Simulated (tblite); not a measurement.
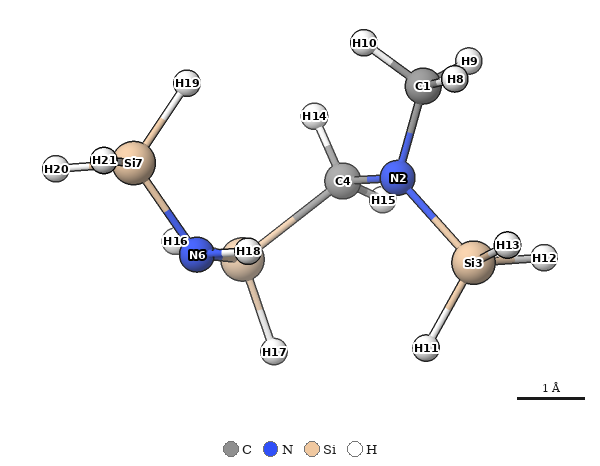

Fig. 1: The structure as given in the input (ball-and-stick view, seen at a tilt; atoms are numbered from 1 in the order of the input). Bond lengths as drawn: C–H 1.09 to 1.11 Å, C–N 1.46 to 1.49 Å, C–Si 1.93 Å, H–N 1.02 Å, H–Si 1.47 to 1.49 Å and N–Si 1.69 to 1.76 Å.

**C$_{2}$H$_{14}$N$_{2}$Si$_{3}$: geometry relaxation**

C$_{2}$H$_{14}$N$_{2}$Si$_{3}$, SMILES CN([SiH3])C[SiH2]N[SiH3], computed with GFN2-xTB geometry optimisation, gas phase (tblite 0.8.0).

It belongs to a series of runs on one base structure; here: H on Si replaced by NHSiH3.

### Input
```
{"job": {"kind": "relax", "xc": "GFN2-xTB", "basis": "xTB"}, "charge": 0, "multiplicity": 1}
C      0.724900     1.242100    -1.854200
N      0.975900     0.385300    -0.700300
Si     2.557800     0.442600     0.063400
C      0.263800    -0.908500    -0.892900
Si    -0.590600    -1.546300     0.710500
N     -1.256100    -0.262000     1.602900
Si    -2.713700     0.254900     0.928800
H      1.097500     2.267700    -1.686200
H      1.188700     0.845600    -2.761500
H     -0.364600     1.349400    -2.026900
H      2.470500    -0.261200     1.355200
H      3.494200    -0.226100    -0.855900
H      2.892600     1.873900     0.256900
H     -0.541000    -0.812300    -1.620700
H      0.935400    -1.676600    -1.279300
H     -1.611700    -2.577100     0.412500
H      0.439100    -2.155400     1.577800
H     -0.589100     0.502000     1.558100
H     -2.507100     0.645000    -0.475600
H     -3.726200    -0.816400     1.051600
H     -3.149200     1.450300     1.697600
```

The first line tells a small driver script what to run in tblite; the rest is the geometry in Å.

Hardware: 1 CPU thread, shared host.

Run as:
```bash
OMP_NUM_THREADS=1 python <driver script> task.json out
```

### What the program printed
```
step      E/eV     max force
  0    -612.19314    2.361
  1    -612.32796    0.757
  2    -612.38017    0.628
  3    -612.42370    0.619
  4    -612.47352    0.548
  5    -612.50728    0.477
  6    -612.53052    0.334
  7    -612.54663    0.303
  8    -612.56761    0.306
  9    -612.58953    0.342
 10    -612.60597    0.287
 11    -612.61730    0.190
 12    -612.62472    0.200
 13    -612.63051    0.189
 14    -612.63603    0.158
 15    -612.64033    0.143
 16    -612.64368    0.144
 17    -612.64713    0.168
 18    -612.65153    0.174
 19    -612.65661    0.201
 20    -612.66131    0.168
 21    -612.66496    0.131
 22    -612.66755    0.153
 23    -612.66968    0.096
 24    -612.67157    0.128
 25    -612.67300    0.075
 26    -612.67398    0.072
 27    -612.67483    0.071
 28    -612.67592    0.069
 29    -612.67698    0.069
 30    -612.67799    0.065
 31    -612.67886    0.066
 32    -612.67964    0.069
 33    -612.68026    0.044
 34    -612.68073    0.042
 35    -612.68112    0.041
 36    -612.68146    0.051
 37    -612.68177    0.044
 38    -612.68207    0.047
 39    -612.68238    0.046
 40    -612.68268    0.036
 41    -612.68297    0.046
 42    -612.68328    0.046
 43    -612.68365    0.047
 44    -612.68406    0.050
 45    -612.68448    0.045
 46    -612.68488    0.044
 47    -612.68532    0.053
 48    -612.68586    0.066
 49    -612.68646    0.076
 50    -612.68698    0.060
 51    -612.68734    0.034
 52    -612.68754    0.033
 53    -612.68769    0.028
 54    -612.68783    0.023
 55    -612.68798    0.029
 56    -612.68814    0.031
 57    -612.68831    0.032
 58    -612.68844    0.024
 59    -612.68855    0.022
 60    -612.68865    0.021
 61    -612.68876    0.023
 62    -612.68891    0.031
 63    -612.68907    0.030
 64    -612.68922    0.026
 65    -612.68936    0.026
 66    -612.68950    0.024
 67    -612.68965    0.030
 68    -612.68980    0.027
 69    -612.68992    0.020
 70    -612.69001    0.024
 71    -612.69011    0.031
 72    -612.69023    0.036
 73    -612.69041    0.038
 74    -612.69063    0.037
 75    -612.69085    0.035
 76    -612.69104    0.034
 77    -612.69122    0.037
 78    -612.69146    0.048
 79    -612.69176    0.039
 80    -612.69206    0.031
 81    -612.69229    0.029
 82    -612.69249    0.033
 83    -612.69274    0.041
 84    -612.69312    0.045
 85    -612.69357    0.037
 86    -612.69392    0.032
 87    -612.69416    0.039
 88    -612.69439    0.032
 89    -612.69484    0.046
 90    -612.69538    0.047
 91    -612.69576    0.039
 92    -612.69606    0.044
 93    -612.69634    0.035
 94    -612.69666    0.029
 95    -612.69696    0.033
 96    -612.69724    0.040
 97    -612.69752    0.050
 98    -612.69793    0.057
 99    -612.69851    0.075
100    -612.69906    0.054
101    -612.69925    0.090
102    -612.69981    0.060
103    -612.70016    0.041
104    -612.70067    0.103
105    -612.70162    0.088
106    -612.70220    0.066
107    -612.70203    0.180
108    -612.70399    0.061
109    -612.70474    0.068
110    -612.70442    0.244
111    -612.70738    0.068
112    -612.70883    0.079
113    -612.71012    0.254
114    -612.71399    0.096
115    -612.71647    0.094
116    -612.71778    0.265
117    -612.72280    0.086
118    -612.72504    0.093
119    -612.72235    0.330
120    -612.73025    0.116
121    -612.73248    0.120
122    -612.73408    0.250
123    -612.73902    0.066
124    -612.74078    0.113
125    -612.74388    0.103
126    -612.74557    0.111
127    -612.74741    0.072
128    -612.74981    0.096
129    -612.75088    0.105
130    -612.75225    0.089
131    -612.75372    0.080
132    -612.75500    0.089
133    -612.75634    0.081
134    -612.75755    0.088
135    -612.75862    0.105
136    -612.75973    0.092
137    -612.76067    0.069
138    -612.76118    0.044
139    -612.76157    0.047
140    -612.76215    0.049
141    -612.76300    0.078
142    -612.76389    0.074
143    -612.76485    0.068
144    -612.76581    0.078
145    -612.76661    0.076
146    -612.76732    0.094
147    -612.76803    0.070
148    -612.76912    0.065
149    -612.77046    0.075
150    -612.77182    0.070
151    -612.77305    0.072
152    -612.77412    0.074
153    -612.77530    0.073
154    -612.77746    0.098
155    -612.77912    0.100
156    -612.78081    0.082
157    -612.78206    0.082
158    -612.78311    0.078
159    -612.78418    0.064
160    -612.78536    0.063
161    -612.78649    0.067
162    -612.78765    0.065
163    -612.78885    0.080
164    -612.78968    0.068
165    -612.79026    0.117
166    -612.79156    0.060
167    -612.79296    0.045
168    -612.79436    0.061
169    -612.79578    0.083
170    -612.79714    0.073
171    -612.79829    0.067
172    -612.79943    0.091
173    -612.80048    0.067
174    -612.80162    0.059
175    -612.80244    0.050
176    -612.80320    0.055
177    -612.80397    0.055
178    -612.80489    0.060
179    -612.80597    0.075
180    -612.80687    0.080
181    -612.80807    0.066
182    -612.80907    0.058
183    -612.81012    0.057
184    -612.81084    0.062
185    -612.81173    0.053
186    -612.81239    0.058
187    -612.81306    0.081
188    -612.81397    0.088
189    -612.81535    0.099
190    -612.81696    0.107
191    -612.81834    0.091
192    -612.81970    0.093
193    -612.82121    0.116
194    -612.81901    0.237
195    -612.82350    0.103
196    -612.82444    0.080
197    -612.82697    0.098
198    -612.82788    0.087
199    -612.82936    0.097
200    -612.83081    0.090
201    -612.83200    0.082
202    -612.83296    0.082
203    -612.83376    0.068
204    -612.83428    0.061
205    -612.83496    0.068
206    -612.83579    0.067
207    -612.83686    0.062
208    -612.83787    0.068
209    -612.83866    0.072
210    -612.83930    0.064
211    -612.83987    0.052
212    -612.84033    0.051
213    -612.84070    0.048
214    -612.84110    0.038
215    -612.84140    0.035
216    -612.84171    0.033
217    -612.84188    0.025
218    -612.84202    0.022
219    -612.84218    0.024
220    -612.84237    0.027
221    -612.84257    0.033
222    -612.84278    0.028
223    -612.84295    0.030
224    -612.84308    0.021
225    -612.84317    0.020
226    -612.84323    0.018
227    -612.84329    0.013
228    -612.84336    0.016
229    -612.84342    0.012
230    -612.84346    0.014
231    -612.84350    0.014
232    -612.84355    0.016
233    -612.84362    0.021
234    -612.84371    0.018
235    -612.84380    0.023
236    -612.84389    0.032
237    -612.84398    0.032
238    -612.84407    0.022
239    -612.84415    0.021
240    -612.84424    0.019
241    -612.84433    0.022
242    -612.84444    0.024
243    -612.84455    0.021
244    -612.84466    0.028
245    -612.84480    0.027
246    -612.84499    0.029
247    -612.84521    0.036
248    -612.84533    0.046
249    -612.84568    0.041
250    -612.84598    0.031
251    -612.84652    0.034
252    -612.84687    0.043
253    -612.84716    0.040
254    -612.84740    0.034
255    -612.84758    0.031
256    -612.84779    0.030
257    -612.84800    0.032
258    -612.84824    0.045
259    -612.84846    0.043
260    -612.84870    0.030
261    -612.84888    0.031
262    -612.84905    0.027
263    -612.84922    0.027
264    -612.84943    0.028
265    -612.84954    0.036
266    -612.84976    0.035
267    -612.84992    0.029
268    -612.85011    0.026
269    -612.85028    0.029
270    -612.85049    0.034
271    -612.85072    0.036
272    -612.85095    0.030
273    -612.85122    0.029
274    -612.85152    0.036
275    -612.85185    0.035
276    -612.85224    0.037
277    -612.85270    0.042
278    -612.85156    0.164
279    -612.85342    0.055
280    -612.85373    0.041
281    -612.85445    0.048
282    -612.85478    0.052
283    -612.85534    0.042
284    -612.85560    0.037
285    -612.85584    0.029
286    -612.85598    0.025
287    -612.85610    0.023
288    -612.85617    0.018
289    -612.85622    0.013
290    -612.85625    0.008
```

### Trajectory as extended XYZ (Å, eV, eV/Å), 5 of the 291 frames kept, from step=0 to step=290
```
21
Properties=species:S:1:pos:R:3:forces:R:3 step=0 energy=-612.19314
C     0.7249    1.2421   -1.8542   -0.1810   0.5160   0.3480
N     0.9759    0.3853   -0.7003   -0.4000  -0.2590  -0.3570
Si    2.5578    0.4426    0.0634   -0.7920  -0.0320  -0.3020
C     0.2638   -0.9085   -0.8929    0.2170   0.0650   0.7430
Si   -0.5906   -1.5463    0.7105    1.3080  -1.6050  -0.3690
N    -1.2561   -0.2620    1.6029    0.8750   0.4700   0.4840
Si   -2.7137    0.2549    0.9288   -2.0790   1.0860  -0.2710
H     1.0975    2.2677   -1.6862    0.0770  -0.4940   0.0570
H     1.1887    0.8456   -2.7615   -0.0300   0.0310  -0.0790
H    -0.3646    1.3494   -2.0269    0.4220  -0.1900   0.0910
H     2.4705   -0.2612    1.3552   -0.0310   0.0930  -0.2520
H     3.4942   -0.2261   -0.8559    0.2300   0.0590   0.1580
H     2.8926    1.8739    0.2569   -0.1250  -0.3370  -0.1210
H    -0.5410   -0.8123   -1.6207    0.1540   0.3140  -0.1810
H     0.9354   -1.6766   -1.2793    0.1070   0.0110  -0.0930
H    -1.6117   -2.5771    0.4125    0.2130   0.2770  -0.0210
H     0.4391   -2.1554    1.5778   -0.1450   0.0540  -0.0400
H    -0.5891    0.5020    1.5581    0.0190  -0.0010   0.4650
H    -2.5071    0.6450   -0.4756   -0.2740   0.0190  -0.0220
H    -3.7262   -0.8164    1.0516    0.2990   0.2280  -0.0550
H    -3.1492    1.4503    1.6976    0.1360  -0.3050  -0.1820
21
Properties=species:S:1:pos:R:3:forces:R:3 step=72 energy=-612.69023
C     0.6902    1.1911   -1.8879    0.0020   0.0010   0.0030
N     1.0605    0.2742   -0.8397    0.0040  -0.0050   0.0090
Si    2.5306    0.4534    0.0252    0.0060   0.0030   0.0130
C     0.4175   -1.0301   -0.9553   -0.0060  -0.0100   0.0000
Si   -0.4669   -1.5924    0.6466   -0.0030  -0.0140  -0.0050
N    -1.3074   -0.2741    1.3921   -0.0130  -0.0070  -0.0120
Si   -2.8301    0.4224    0.9522   -0.0150   0.0040   0.0000
H     1.1874    2.1458   -1.7322   -0.0130   0.0070   0.0010
H     0.9691    0.8173   -2.8819   -0.0040   0.0050   0.0030
H    -0.3921    1.3541   -1.8730    0.0030   0.0110  -0.0140
H     2.3467   -0.2094    1.3171    0.0030  -0.0030  -0.0010
H     3.7196   -0.1276   -0.6309   -0.0120   0.0030   0.0060
H     2.7252    1.8971    0.1660   -0.0020  -0.0010  -0.0060
H    -0.3372   -0.9630   -1.7438    0.0120  -0.0130  -0.0030
H     1.1374   -1.7860   -1.2915   -0.0090   0.0000   0.0070
H    -1.4714   -2.5921    0.2756   -0.0050  -0.0050   0.0110
H     0.4618   -2.1248    1.6464    0.0090   0.0050  -0.0130
H    -0.7077    0.3376    1.9212    0.0320   0.0160   0.0070
H    -2.8340    0.9948   -0.4031    0.0010   0.0050   0.0130
H    -3.8244   -0.6481    1.0229    0.0030   0.0060  -0.0110
H    -3.0838    1.4769    1.9357    0.0080  -0.0080  -0.0080
21
Properties=species:S:1:pos:R:3:forces:R:3 step=145 energy=-612.76661
C     0.3053    0.7974   -1.7931   -0.0230   0.0220  -0.0230
N     1.2457    0.0776   -0.9757   -0.0110  -0.0280   0.0220
Si    2.4374    0.8013    0.0148    0.0030   0.0270   0.0070
C     0.9089   -1.3203   -0.7997   -0.0030  -0.0330  -0.0390
Si   -0.7192   -1.6339    0.1688    0.0190  -0.0010  -0.0230
N    -1.1119   -0.2087    1.0675   -0.0250  -0.0010   0.0190
Si   -2.5772    0.7068    1.1836   -0.0190  -0.0020   0.0420
H     0.6784    1.8012   -1.9851    0.0000  -0.0180   0.0150
H     0.1781    0.2842   -2.7528    0.0270  -0.0020   0.0130
H    -0.6799    0.8728   -1.3176    0.0260  -0.0110  -0.0340
H     2.2227    0.6202    1.4652   -0.0360   0.0050  -0.0100
H     3.7297    0.1784   -0.3054    0.0000   0.0160   0.0160
H     2.4022    2.2296   -0.2943    0.0340  -0.0270  -0.0160
H     0.8365   -1.7860   -1.7934    0.0350  -0.0070   0.0670
H     1.7402   -1.8082   -0.2866   -0.0140   0.0450  -0.0490
H    -1.8166   -1.8703   -0.7700   -0.0320  -0.0070   0.0130
H    -0.5582   -2.7830    1.0724    0.0080   0.0250  -0.0230
H    -0.3227    0.2173    1.5302   -0.0140  -0.0190  -0.0040
H    -2.3622    2.0430    0.6119   -0.0090   0.0040   0.0070
H    -3.5836   -0.0327    0.4277    0.0040   0.0140   0.0070
H    -2.9627    0.8306    2.5934    0.0290  -0.0020  -0.0080
21
Properties=species:S:1:pos:R:3:forces:R:3 step=218 energy=-612.84202
C     0.5629    0.6644   -2.1103   -0.0010   0.0000   0.0010
N     1.3276    0.0438   -1.0612   -0.0020   0.0010   0.0020
Si    2.1508    1.0120    0.0881    0.0090  -0.0080   0.0090
C     0.9156   -1.3171   -0.7841    0.0000  -0.0050  -0.0080
Si   -0.8677   -1.5254   -0.1232   -0.0050   0.0050   0.0010
N    -1.0810   -0.3415    1.1176   -0.0030  -0.0130  -0.0020
Si   -2.4524    0.5927    1.6077   -0.0040  -0.0090   0.0170
H     1.0256    1.6110   -2.3835   -0.0070  -0.0120  -0.0130
H     0.5441    0.0130   -2.9894    0.0030   0.0080   0.0070
H    -0.4738    0.8600   -1.8084    0.0150  -0.0150   0.0050
H     1.3319    1.7449    1.0756   -0.0050   0.0070  -0.0080
H     3.0230    0.0905    0.8168    0.0070  -0.0010  -0.0070
H     2.8872    1.9968   -0.7066    0.0080   0.0060   0.0110
H     1.0335   -1.9033   -1.7043   -0.0140  -0.0030   0.0030
H     1.6167   -1.7367   -0.0610    0.0080   0.0110  -0.0040
H    -1.8748   -1.3023   -1.1634    0.0070   0.0070   0.0120
H    -1.0108   -2.8859    0.4157    0.0010   0.0030  -0.0130
H    -0.2309   -0.1039    1.6052    0.0030   0.0030  -0.0090
H    -2.3905    1.9402    1.0254   -0.0150   0.0030  -0.0070
H    -3.6348   -0.1213    1.1358    0.0020   0.0060   0.0010
H    -2.4112    0.6849    3.0692   -0.0070   0.0060   0.0020
21
Properties=species:S:1:pos:R:3:forces:R:3 step=290 energy=-612.85625
C     0.8673    0.6150   -2.2604   -0.0020   0.0020   0.0060
N     1.4192    0.0207   -1.0728    0.0040  -0.0050   0.0010
Si    2.1916    0.9924    0.1087    0.0080   0.0000   0.0000
C     0.8381   -1.2688   -0.7613    0.0040  -0.0040   0.0010
Si   -1.0064   -1.2758   -0.2618   -0.0020   0.0000   0.0000
N    -1.1627   -0.2070    1.0837   -0.0020  -0.0020   0.0010
Si   -2.5924    0.3821    1.8620   -0.0030  -0.0070   0.0030
H     1.4551    1.4870   -2.5391   -0.0030   0.0060   0.0020
H     0.8978   -0.1068   -3.0821   -0.0030   0.0030  -0.0010
H    -0.1747    0.9270   -2.1205    0.0000   0.0010  -0.0030
H     1.3250    1.8497    0.9461    0.0040   0.0050  -0.0050
H     2.8959    0.0560    0.9843   -0.0020  -0.0010   0.0000
H     3.0930    1.8701   -0.6390    0.0040  -0.0030  -0.0030
H     0.9685   -1.9207   -1.6339   -0.0010   0.0050  -0.0010
H     1.4264   -1.7105    0.0447    0.0010  -0.0010   0.0020
H    -1.8849   -0.8367   -1.3529    0.0020  -0.0010   0.0010
H    -1.3711   -2.6481    0.1121   -0.0030   0.0030   0.0070
H    -0.2981    0.1845    1.4201    0.0010   0.0030  -0.0020
H    -3.2530    1.4031    1.0402   -0.0010   0.0000   0.0000
H    -3.4945   -0.7526    2.0504   -0.0030   0.0000  -0.0010
H    -2.1491    0.9563    3.1332   -0.0030  -0.0020  -0.0070
```

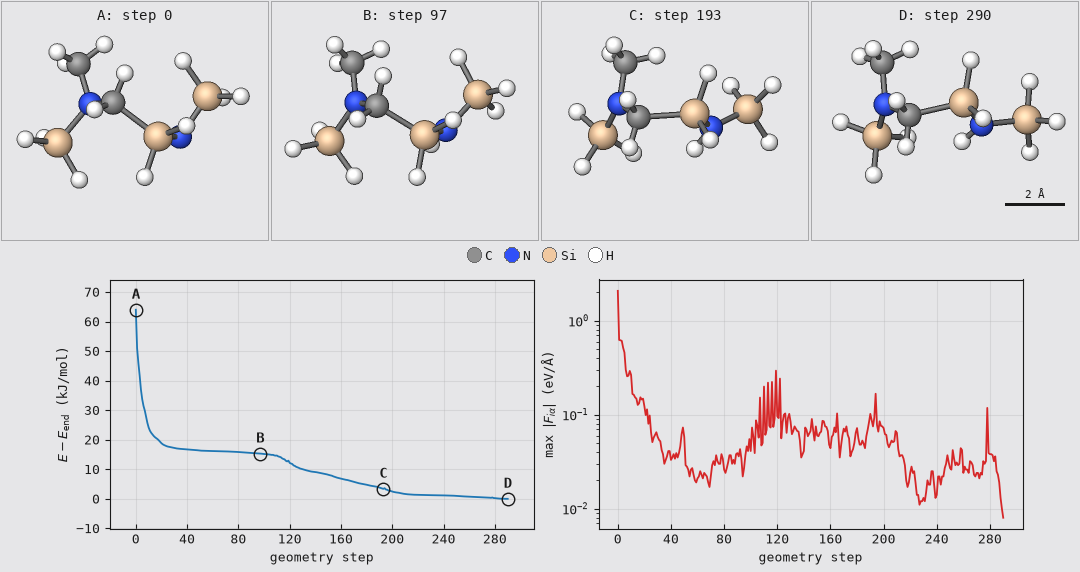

Fig. 2: Frames of the relaxation (ball-and-stick view, seen at an oblique angle) above the curves, on which the letters mark them (steps are counted from 0).

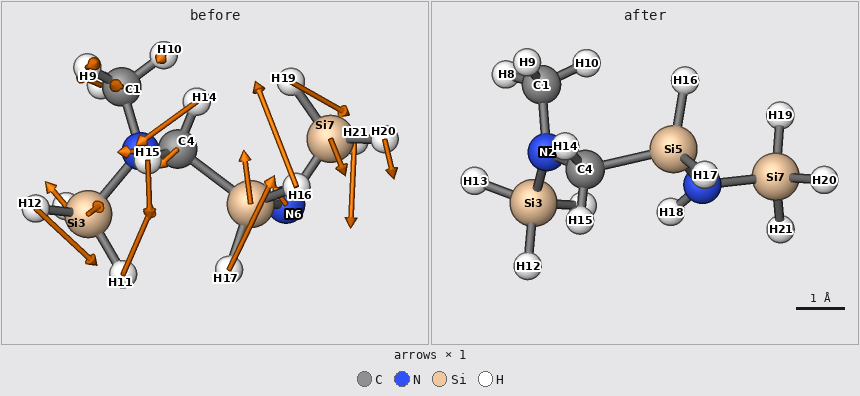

Fig. 3: Before (left) and after (right) the relaxation, at one scale (ball-and-stick view, seen at an oblique angle). The orange arrows give the displacements, at true length. After 290 geometry steps the energy has fallen by 64.0 kJ/mol. Largest force component: 2.1 eV/Å at the start, 0.008 eV/Å at the end. The largest move after the best rigid fit is that of H16, 2.59 Å. By element the largest moves are H 2.59 Å, Si 1.18 Å, C 0.69 Å, N 0.63 Å. Among the contacts that change: N6–Si7 1.687 → 1.731 Å, N2–Si3 1.758 → 1.714 Å, N2–C4 1.489 → 1.448 Å, Si5–N6 1.700 → 1.725 Å. Among the angles that change: Si5–N6–Si7 111.1° → 129.5°, N2–Si3–H11 108.2° → 117.1°, Si5–N6–H18 106.8° → 115.1°. (Atoms are counted from 1 in the order of the input.)

### Results in brief

```json
{"quantity": "outcome", "value": "converged"}
{"quantity": "total energy", "value": "−612.8562 eV"}
{"quantity": "wall time", "value": "9.1 s"}
{"quantity": "peak memory", "value": "0.18 GiB"}
```

Hardware used: one thread of Intel Xeon at 2.5 GHz. The machine was shared with other jobs.
